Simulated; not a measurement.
# BH$_{2}$ClO: molecular dynamics (part 1 of 3)

BH$_{2}$ClO, computed with RKS PBE0/cc-pVDZ.

It belongs to a series of runs on one base structure; here: dynamics from the highest image of the converged band. Figures and captions count atoms from 1; the log counts them from 0 in places.

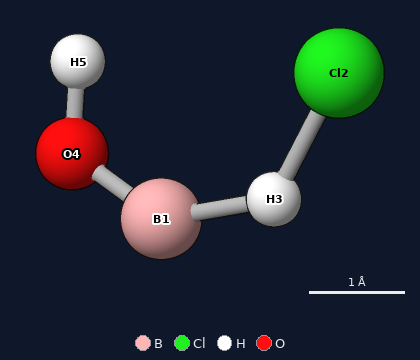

*The starting structure (ball-and-stick view, seen at a tilt; atoms are numbered from 1 in the order of the input).*

Bond lengths as drawn: B–H 1.40 Å, B–O 1.29 Å, Cl–H 1.55 Å and H–O 0.97 Å.

## The input
```yaml
crystal:
  periodic: [false, false, false]
  atoms:
    - { symbol: B, position_ang: [0.104568, 0.020351, -0.76911] }
    - { symbol: Cl, position_ang: [1.095159, -0.095417, 1.703083] }
    - { symbol: H, position_ang: [1.124119, 0.165368, 0.174939] }
    - { symbol: O, position_ang: [-1.135595, -0.335931, -0.826857] }
    - { symbol: H, position_ang: [-1.573352, -0.601071, -0.001557] }
basis:
  gaussian: { orbitals: cc-pVDZ }
hamiltonian:
  xc: pbe0
md:
  timestep: 0.5
  n_steps: 200
  ensemble: nve
  temperature: 100.0
  initial_velocities: maxwell_boltzmann
  seed: 10942
```

Hardware: 1 thread of Arm Neoverse V2, 24 GiB of memory available, shared host.

Command:
```bash
dft run input.yaml --threads 1 --pin off --max-ram 2048MiB --backend cpu --events-out ev --progress --plain --runs-dir out
```

## The program's output
```
Engine: dft, aarch64-unknown-linux-gnu
Functional definition: PBE0
  parameter a = 0.25
  parameter kappa = 0.804
  parameter beta = 0.06672455060314922
  exchange = (1 - a)*pbe_x(kappa = kappa, mu = beta*pi^2/3) + a*exact_x
  correlation = pbe_c(beta = beta)
609 factors; integrals over basis functions are off by at most 2.7e-4 eV
mean field evaluation 1: about -15267.6473 eV, gradient 3.9e1 eV
mean field evaluation 2: about -15263.0480 eV, gradient 6.3e1 eV
mean field evaluation 4: about -15270.4748 eV, gradient 1.1e0 eV
mean field evaluation 8: about -15270.4768 eV, gradient 1.9e-2 eV
mean field -15270.47678812 eV, -561.1796712627 hartree, gradient 1.1e-5 eV, S^2 0.000000; 0 other end points of the search recorded, 0 dependent functions left out
the calculation of the forces begins
reference -15270.47680730 eV, -561.1796719675 hartree; 16, 16 occupied and 40, 40 virtual orbitals, 609 factors
md step     0: t =     0.00 fs  T =   100.0 K  F+E_penalty+E_count = -15270.47678812 eV  E_kin = 0.038778 eV  conserved = -15270.43801012 eV  (23 SCF iters)
these checks for a lower state are left out or cut short: starts, cluster_reference, orbital_swaps, neighbouring_geometries, increment
609 factors; integrals over basis functions are off by at most 2.7e-4 eV
mean field evaluation 16: about -15270.4763 eV, gradient 1.0e-3 eV
mean field -15270.47502316 eV, -561.1796064013 hartree, gradient 1.5e-5 eV, S^2 0.000000; 0 other end points of the search recorded, 0 dependent functions left out
the calculation of the forces begins
reference -15270.47504231 eV, -561.1796071053 hartree; 16, 16 occupied and 40, 40 virtual orbitals, 609 factors
md step     1: t =     0.50 fs  T =    95.6 K  F+E_penalty+E_count = -15270.47502316 eV  E_kin = 0.037079 eV  conserved = -15270.43794406 eV  (25 SCF iters)
[... from here on the SCF iterations and repeated set-up lines of each step are left out, up to the last step ...]
md step     2: t =     1.00 fs  T =    84.3 K  F+E_penalty+E_count = -15270.47049741 eV  E_kin = 0.032690 eV  conserved = -15270.43780741 eV  (25 SCF iters)
md step     3: t =     1.50 fs  T =    71.3 K  F+E_penalty+E_count = -15270.46530053 eV  E_kin = 0.027635 eV  conserved = -15270.43766579 eV  (25 SCF iters)
md step     4: t =     2.00 fs  T =    62.1 K  F+E_penalty+E_count = -15270.46163678 eV  E_kin = 0.024062 eV  conserved = -15270.43757464 eV  (25 SCF iters)
md step     5: t =     2.50 fs  T =    60.3 K  F+E_penalty+E_count = -15270.46093816 eV  E_kin = 0.023373 eV  conserved = -15270.43756498 eV  (22 SCF iters)
md step     6: t =     3.00 fs  T =    66.3 K  F+E_penalty+E_count = -15270.46335779 eV  E_kin = 0.025718 eV  conserved = -15270.43763942 eV  (22 SCF iters)
md step     7: t =     3.50 fs  T =    77.2 K  F+E_penalty+E_count = -15270.46772582 eV  E_kin = 0.029954 eV  conserved = -15270.43777230 eV  (25 SCF iters)
md step     8: t =     4.00 fs  T =    87.8 K  F+E_penalty+E_count = -15270.47196847 eV  E_kin = 0.034055 eV  conserved = -15270.43791301 eV  (25 SCF iters)
md step     9: t =     4.50 fs  T =    92.6 K  F+E_penalty+E_count = -15270.47392110 eV  E_kin = 0.035923 eV  conserved = -15270.43799767 eV  (25 SCF iters)
md step    10: t =     5.00 fs  T =    88.6 K  F+E_penalty+E_count = -15270.47232793 eV  E_kin = 0.034353 eV  conserved = -15270.43797450 eV  (25 SCF iters)
md step    11: t =     5.50 fs  T =    76.8 K  F+E_penalty+E_count = -15270.46761621 eV  E_kin = 0.029777 eV  conserved = -15270.43783923 eV  (25 SCF iters)
md step    12: t =     6.00 fs  T =    62.6 K  F+E_penalty+E_count = -15270.46191772 eV  E_kin = 0.024262 eV  conserved = -15270.43765555 eV  (25 SCF iters)
md step    13: t =     6.50 fs  T =    53.0 K  F+E_penalty+E_count = -15270.45806531 eV  E_kin = 0.020535 eV  conserved = -15270.43753003 eV  (22 SCF iters)
md step    14: t =     7.00 fs  T =    52.7 K  F+E_penalty+E_count = -15270.45797731 eV  E_kin = 0.020435 eV  conserved = -15270.43754183 eV  (22 SCF iters)
md step    15: t =     7.50 fs  T =    61.4 K  F+E_penalty+E_count = -15270.46147582 eV  E_kin = 0.023794 eV  conserved = -15270.43768178 eV  (25 SCF iters)
md step    16: t =     8.00 fs  T =    73.7 K  F+E_penalty+E_count = -15270.46642093 eV  E_kin = 0.028561 eV  conserved = -15270.43786009 eV  (25 SCF iters)
md step    17: t =     8.50 fs  T =    82.7 K  F+E_penalty+E_count = -15270.47005171 eV  E_kin = 0.032077 eV  conserved = -15270.43797452 eV  (25 SCF iters)
md step    18: t =     9.00 fs  T =    84.0 K  F+E_penalty+E_count = -15270.47054301 eV  E_kin = 0.032569 eV  conserved = -15270.43797444 eV  (24 SCF iters)
md step    19: t =     9.50 fs  T =    77.2 K  F+E_penalty+E_count = -15270.46781726 eV  E_kin = 0.029942 eV  conserved = -15270.43787525 eV  (25 SCF iters)
md step    20: t =    10.00 fs  T =    66.1 K  F+E_penalty+E_count = -15270.46335248 eV  E_kin = 0.025620 eV  conserved = -15270.43773252 eV  (25 SCF iters)
md step    21: t =    10.50 fs  T =    56.1 K  F+E_penalty+E_count = -15270.45934370 eV  E_kin = 0.021736 eV  conserved = -15270.43760777 eV  (24 SCF iters)
md step    22: t =    11.00 fs  T =    52.1 K  F+E_penalty+E_count = -15270.45773613 eV  E_kin = 0.020190 eV  conserved = -15270.43754622 eV  (22 SCF iters)
md step    23: t =    11.50 fs  T =    56.5 K  F+E_penalty+E_count = -15270.45949548 eV  E_kin = 0.021928 eV  conserved = -15270.43756779 eV  (22 SCF iters)
md step    24: t =    12.00 fs  T =    68.6 K  F+E_penalty+E_count = -15270.46428142 eV  E_kin = 0.026617 eV  conserved = -15270.43766486 eV  (25 SCF iters)
md step    25: t =    12.50 fs  T =    84.5 K  F+E_penalty+E_count = -15270.47057045 eV  E_kin = 0.032767 eV  conserved = -15270.43780374 eV  (25 SCF iters)
md step    26: t =    13.00 fs  T =    98.7 K  F+E_penalty+E_count = -15270.47620943 eV  E_kin = 0.038281 eV  conserved = -15270.43792850 eV  (25 SCF iters)
md step    27: t =    13.50 fs  T =   106.6 K  F+E_penalty+E_count = -15270.47930417 eV  E_kin = 0.041327 eV  conserved = -15270.43797729 eV  (25 SCF iters)
md step    28: t =    14.00 fs  T =   106.4 K  F+E_penalty+E_count = -15270.47917446 eV  E_kin = 0.041263 eV  conserved = -15270.43791152 eV  (25 SCF iters)
md step    29: t =    14.50 fs  T =   101.0 K  F+E_penalty+E_count = -15270.47691308 eV  E_kin = 0.039164 eV  conserved = -15270.43774920 eV  (25 SCF iters)
md step    30: t =    15.00 fs  T =    96.7 K  F+E_penalty+E_count = -15270.47506339 eV  E_kin = 0.037490 eV  conserved = -15270.43757298 eV  (25 SCF iters)
md step    31: t =    15.50 fs  T =   100.2 K  F+E_penalty+E_count = -15270.47633781 eV  E_kin = 0.038850 eV  conserved = -15270.43748770 eV  (24 SCF iters)
md step    32: t =    16.00 fs  T =   114.7 K  F+E_penalty+E_count = -15270.48203875 eV  E_kin = 0.044493 eV  conserved = -15270.43754615 eV  (24 SCF iters)
md step    33: t =    16.50 fs  T =   138.1 K  F+E_penalty+E_count = -15270.49127385 eV  E_kin = 0.053567 eV  conserved = -15270.43770707 eV  (23 SCF iters)
md step    34: t =    17.00 fs  T =   164.3 K  F+E_penalty+E_count = -15270.50156968 eV  E_kin = 0.063702 eV  conserved = -15270.43786774 eV  (24 SCF iters)
md step    35: t =    17.50 fs  T =   186.9 K  F+E_penalty+E_count = -15270.51041575 eV  E_kin = 0.072478 eV  conserved = -15270.43793809 eV  (24 SCF iters)
md step    36: t =    18.00 fs  T =   203.1 K  F+E_penalty+E_count = -15270.51665239 eV  E_kin = 0.078762 eV  conserved = -15270.43789041 eV  (24 SCF iters)
md step    37: t =    18.50 fs  T =   214.5 K  F+E_penalty+E_count = -15270.52093993 eV  E_kin = 0.083183 eV  conserved = -15270.43775733 eV  (25 SCF iters)
md step    38: t =    19.00 fs  T =   226.1 K  F+E_penalty+E_count = -15270.52529478 eV  E_kin = 0.087695 eV  conserved = -15270.43759966 eV  (24 SCF iters)
md step    39: t =    19.50 fs  T =   244.2 K  F+E_penalty+E_count = -15270.53215478 eV  E_kin = 0.094679 eV  conserved = -15270.43747551 eV  (25 SCF iters)
md step    40: t =    20.00 fs  T =   273.5 K  F+E_penalty+E_count = -15270.54346082 eV  E_kin = 0.106039 eV  conserved = -15270.43742201 eV  (24 SCF iters)
md step    41: t =    20.50 fs  T =   316.2 K  F+E_penalty+E_count = -15270.56005384 eV  E_kin = 0.122604 eV  conserved = -15270.43744950 eV  (24 SCF iters)
md step    42: t =    21.00 fs  T =   371.2 K  F+E_penalty+E_count = -15270.58150305 eV  E_kin = 0.143962 eV  conserved = -15270.43754075 eV  (24 SCF iters)
md step    43: t =    21.50 fs  T =   435.1 K  F+E_penalty+E_count = -15270.60638814 eV  E_kin = 0.168735 eV  conserved = -15270.43765277 eV  (24 SCF iters)
md step    44: t =    22.00 fs  T =   503.6 K  F+E_penalty+E_count = -15270.63299732 eV  E_kin = 0.195273 eV  conserved = -15270.43772456 eV  (24 SCF iters)
md step    45: t =    22.50 fs  T =   574.0 K  F+E_penalty+E_count = -15270.66029258 eV  E_kin = 0.222595 eV  conserved = -15270.43769800 eV  (24 SCF iters)
md step    46: t =    23.00 fs  T =   647.9 K  F+E_penalty+E_count = -15270.68879634 eV  E_kin = 0.251245 eV  conserved = -15270.43755172 eV  (24 SCF iters)
md step    47: t =    23.50 fs  T =   731.2 K  F+E_penalty+E_count = -15270.72088156 eV  E_kin = 0.283551 eV  conserved = -15270.43733014 eV  (24 SCF iters)
md step    48: t =    24.00 fs  T =   832.7 K  F+E_penalty+E_count = -15270.76005817 eV  E_kin = 0.322923 eV  conserved = -15270.43713502 eV  (24 SCF iters)
md step    49: t =    24.50 fs  T =   960.2 K  F+E_penalty+E_count = -15270.80942602 eV  E_kin = 0.372360 eV  conserved = -15270.43706577 eV  (24 SCF iters)
md step    50: t =    25.00 fs  T =  1116.7 K  F+E_penalty+E_count = -15270.87019975 eV  E_kin = 0.433052 eV  conserved = -15270.43714747 eV  (24 SCF iters)
md step    51: t =    25.50 fs  T =  1299.8 K  F+E_penalty+E_count = -15270.94135002 eV  E_kin = 0.504035 eV  conserved = -15270.43731489 eV  (24 SCF iters)
md step    52: t =    26.00 fs  T =  1503.7 K  F+E_penalty+E_count = -15271.02059067 eV  E_kin = 0.583122 eV  conserved = -15270.43746874 eV  (23 SCF iters)
md step    53: t =    26.50 fs  T =  1723.5 K  F+E_penalty+E_count = -15271.10590004 eV  E_kin = 0.668352 eV  conserved = -15270.43754796 eV  (24 SCF iters)
md step    54: t =    27.00 fs  T =  1957.1 K  F+E_penalty+E_count = -15271.19650120 eV  E_kin = 0.758942 eV  conserved = -15270.43755957 eV  (24 SCF iters)
md step    55: t =    27.50 fs  T =  2205.5 K  F+E_penalty+E_count = -15271.29282028 eV  E_kin = 0.855262 eV  conserved = -15270.43755874 eV  (24 SCF iters)
md step    56: t =    28.00 fs  T =  2470.6 K  F+E_penalty+E_count = -15271.39567162 eV  E_kin = 0.958059 eV  conserved = -15270.43761230 eV  (23 SCF iters)
md step    57: t =    28.50 fs  T =  2752.7 K  F+E_penalty+E_count = -15271.50521852 eV  E_kin = 1.067449 eV  conserved = -15270.43776957 eV  (23 SCF iters)
md step    58: t =    29.00 fs  T =  3048.4 K  F+E_penalty+E_count = -15271.62017150 eV  E_kin = 1.182123 eV  conserved = -15270.43804825 eV  (23 SCF iters)
md step    59: t =    29.50 fs  T =  3349.9 K  F+E_penalty+E_count = -15271.73746249 eV  E_kin = 1.299029 eV  conserved = -15270.43843352 eV  (23 SCF iters)
md step    60: t =    30.00 fs  T =  3645.3 K  F+E_penalty+E_count = -15271.85244755 eV  E_kin = 1.413569 eV  conserved = -15270.43887834 eV  (23 SCF iters)
md step    61: t =    30.50 fs  T =  3920.6 K  F+E_penalty+E_count = -15271.95962348 eV  E_kin = 1.520314 eV  conserved = -15270.43930926 eV  (23 SCF iters)
md step    62: t =    31.00 fs  T =  4162.4 K  F+E_penalty+E_count = -15272.05375032 eV  E_kin = 1.614107 eV  conserved = -15270.43964332 eV  (23 SCF iters)
md step    63: t =    31.50 fs  T =  4361.5 K  F+E_penalty+E_count = -15272.13111128 eV  E_kin = 1.691298 eV  conserved = -15270.43981336 eV  (23 SCF iters)
md step    64: t =    32.00 fs  T =  4514.5 K  F+E_penalty+E_count = -15272.19045555 eV  E_kin = 1.750645 eV  conserved = -15270.43981017 eV  (24 SCF iters)
md step    65: t =    32.50 fs  T =  4624.6 K  F+E_penalty+E_count = -15272.23304583 eV  E_kin = 1.793346 eV  conserved = -15270.43970003 eV  (24 SCF iters)
md step    66: t =    33.00 fs  T =  4698.5 K  F+E_penalty+E_count = -15272.26156987 eV  E_kin = 1.821974 eV  conserved = -15270.43959620 eV  (24 SCF iters)
md step    67: t =    33.50 fs  T =  4742.0 K  F+E_penalty+E_count = -15272.27841425 eV  E_kin = 1.838835 eV  conserved = -15270.43957958 eV  (24 SCF iters)
md step    68: t =    34.00 fs  T =  4757.4 K  F+E_penalty+E_count = -15272.28444950 eV  E_kin = 1.844808 eV  conserved = -15270.43964165 eV  (24 SCF iters)
md step    69: t =    34.50 fs  T =  4743.6 K  F+E_penalty+E_count = -15272.27916955 eV  E_kin = 1.839471 eV  conserved = -15270.43969861 eV  (24 SCF iters)
md step    70: t =    35.00 fs  T =  4699.3 K  F+E_penalty+E_count = -15272.26195961 eV  E_kin = 1.822294 eV  conserved = -15270.43966528 eV  (24 SCF iters)
md step    71: t =    35.50 fs  T =  4626.1 K  F+E_penalty+E_count = -15272.23343549 eV  E_kin = 1.793924 eV  conserved = -15270.43951189 eV  (28 SCF iters)
md step    72: t =    36.00 fs  T =  4530.1 K  F+E_penalty+E_count = -15272.19596519 eV  E_kin = 1.756692 eV  conserved = -15270.43927332 eV  (28 SCF iters)
md step    73: t =    36.50 fs  T =  4420.5 K  F+E_penalty+E_count = -15272.15321113 eV  E_kin = 1.714195 eV  conserved = -15270.43901658 eV  (27 SCF iters)
md step    74: t =    37.00 fs  T =  4307.4 K  F+E_penalty+E_count = -15272.10913697 eV  E_kin = 1.670331 eV  conserved = -15270.43880588 eV  (27 SCF iters)
md step    75: t =    37.50 fs  T =  4199.1 K  F+E_penalty+E_count = -15272.06701509 eV  E_kin = 1.628332 eV  conserved = -15270.43868270 eV  (27 SCF iters)
md step    76: t =    38.00 fs  T =  4100.6 K  F+E_penalty+E_count = -15272.02877405 eV  E_kin = 1.590117 eV  conserved = -15270.43865743 eV  (27 SCF iters)
md step    77: t =    38.50 fs  T =  4012.9 K  F+E_penalty+E_count = -15271.99482902 eV  E_kin = 1.556119 eV  conserved = -15270.43871049 eV  (27 SCF iters)
md step    78: t =    39.00 fs  T =  3934.2 K  F+E_penalty+E_count = -15271.96440087 eV  E_kin = 1.525605 eV  conserved = -15270.43879590 eV  (24 SCF iters)
md step    79: t =    39.50 fs  T =  3861.5 K  F+E_penalty+E_count = -15271.93625510 eV  E_kin = 1.497403 eV  conserved = -15270.43885217 eV  (27 SCF iters)
md step    80: t =    40.00 fs  T =  3793.1 K  F+E_penalty+E_count = -15271.90969852 eV  E_kin = 1.470882 eV  conserved = -15270.43881619 eV  (27 SCF iters)
md step    81: t =    40.50 fs  T =  3731.3 K  F+E_penalty+E_count = -15271.88558470 eV  E_kin = 1.446937 eV  conserved = -15270.43864795 eV  (27 SCF iters)
md step    82: t =    41.00 fs  T =  3684.1 K  F+E_penalty+E_count = -15271.86696957 eV  E_kin = 1.428623 eV  conserved = -15270.43834650 eV  (27 SCF iters)
md step    83: t =    41.50 fs  T =  3665.0 K  F+E_penalty+E_count = -15271.85914552 eV  E_kin = 1.421197 eV  conserved = -15270.43794815 eV  (27 SCF iters)
md step    84: t =    42.00 fs  T =  3691.8 K  F+E_penalty+E_count = -15271.86909260 eV  E_kin = 1.431593 eV  conserved = -15270.43749963 eV  (27 SCF iters)
md step    85: t =    42.50 fs  T =  3784.9 K  F+E_penalty+E_count = -15271.90473946 eV  E_kin = 1.467711 eV  conserved = -15270.43702832 eV  (22 SCF iters)
md step    86: t =    43.00 fs  T =  3965.6 K  F+E_penalty+E_count = -15271.97434937 eV  E_kin = 1.537771 eV  conserved = -15270.43657878 eV  (23 SCF iters)
md step    87: t =    43.50 fs  T =  4253.1 K  F+E_penalty+E_count = -15272.08555323 eV  E_kin = 1.649264 eV  conserved = -15270.43628894 eV  (23 SCF iters)
md step    88: t =    44.00 fs  T =  4658.9 K  F+E_penalty+E_count = -15272.24303871 eV  E_kin = 1.806623 eV  conserved = -15270.43641526 eV  (22 SCF iters)
md step    89: t =    44.50 fs  T =  5177.0 K  F+E_penalty+E_count = -15272.44474706 eV  E_kin = 2.007541 eV  conserved = -15270.43720578 eV  (23 SCF iters)
md step    90: t =    45.00 fs  T =  5776.1 K  F+E_penalty+E_count = -15272.67852215 eV  E_kin = 2.239848 eV  conserved = -15270.43867412 eV  (23 SCF iters)
md step    91: t =    45.50 fs  T =  6400.1 K  F+E_penalty+E_count = -15272.92230830 eV  E_kin = 2.481817 eV  conserved = -15270.44049150 eV  (22 SCF iters)
md step    92: t =    46.00 fs  T =  6980.7 K  F+E_penalty+E_count = -15273.14914258 eV  E_kin = 2.706994 eV  conserved = -15270.44214899 eV  (22 SCF iters)
md step    93: t =    46.50 fs  T =  7456.0 K  F+E_penalty+E_count = -15273.33451959 eV  E_kin = 2.891269 eV  conserved = -15270.44325049 eV  (23 SCF iters)
md step    94: t =    47.00 fs  T =  7783.7 K  F+E_penalty+E_count = -15273.46204137 eV  E_kin = 3.018354 eV  conserved = -15270.44368699 eV  (22 SCF iters)
md step    95: t =    47.50 fs  T =  7946.3 K  F+E_penalty+E_count = -15273.52501116 eV  E_kin = 3.081428 eV  conserved = -15270.44358296 eV  (23 SCF iters)
md step    96: t =    48.00 fs  T =  7946.7 K  F+E_penalty+E_count = -15273.52471571 eV  E_kin = 3.081580 eV  conserved = -15270.44313521 eV  (23 SCF iters)
md step    97: t =    48.50 fs  T =  7801.3 K  F+E_penalty+E_count = -15273.46768911 eV  E_kin = 3.025204 eV  conserved = -15270.44248556 eV  (23 SCF iters)
md step    98: t =    49.00 fs  T =  7535.3 K  F+E_penalty+E_count = -15273.36372079 eV  E_kin = 2.922026 eV  conserved = -15270.44169494 eV  (22 SCF iters)
md step    99: t =    49.50 fs  T =  7179.6 K  F+E_penalty+E_count = -15273.22491418 eV  E_kin = 2.784101 eV  conserved = -15270.44081361 eV  (22 SCF iters)
md step   100: t =    50.00 fs  T =  6769.0 K  F+E_penalty+E_count = -15273.06482266 eV  E_kin = 2.624867 eV  conserved = -15270.43995557 eV  (23 SCF iters)
md step   101: t =    50.50 fs  T =  6336.9 K  F+E_penalty+E_count = -15272.89661665 eV  E_kin = 2.457322 eV  conserved = -15270.43929476 eV  (22 SCF iters)
md step   102: t =    51.00 fs  T =  5909.3 K  F+E_penalty+E_count = -15272.73044500 eV  E_kin = 2.291494 eV  conserved = -15270.43895099 eV  (22 SCF iters)
md step   103: t =    51.50 fs  T =  5500.0 K  F+E_penalty+E_count = -15272.57165811 eV  E_kin = 2.132778 eV  conserved = -15270.43888031 eV  (23 SCF iters)
md step   104: t =    52.00 fs  T =  5112.6 K  F+E_penalty+E_count = -15272.42146321 eV  E_kin = 1.982563 eV  conserved = -15270.43890048 eV  (22 SCF iters)
md step   105: t =    52.50 fs  T =  4747.0 K  F+E_penalty+E_count = -15272.27963807 eV  E_kin = 1.840804 eV  conserved = -15270.43883370 eV  (22 SCF iters)
md step   106: t =    53.00 fs  T =  4406.2 K  F+E_penalty+E_count = -15272.14724804 eV  E_kin = 1.708629 eV  conserved = -15270.43861945 eV  (22 SCF iters)
md step   107: t =    53.50 fs  T =  4098.5 K  F+E_penalty+E_count = -15272.02765236 eV  E_kin = 1.589331 eV  conserved = -15270.43832113 eV  (22 SCF iters)
```

Timing: the PBE0/cc-pVDZ dynamics run behind this (5 atoms in its input) took 3.4 min on one thread of Arm Neoverse V2. The machine was shared, so the time is rough. The program was a development build.
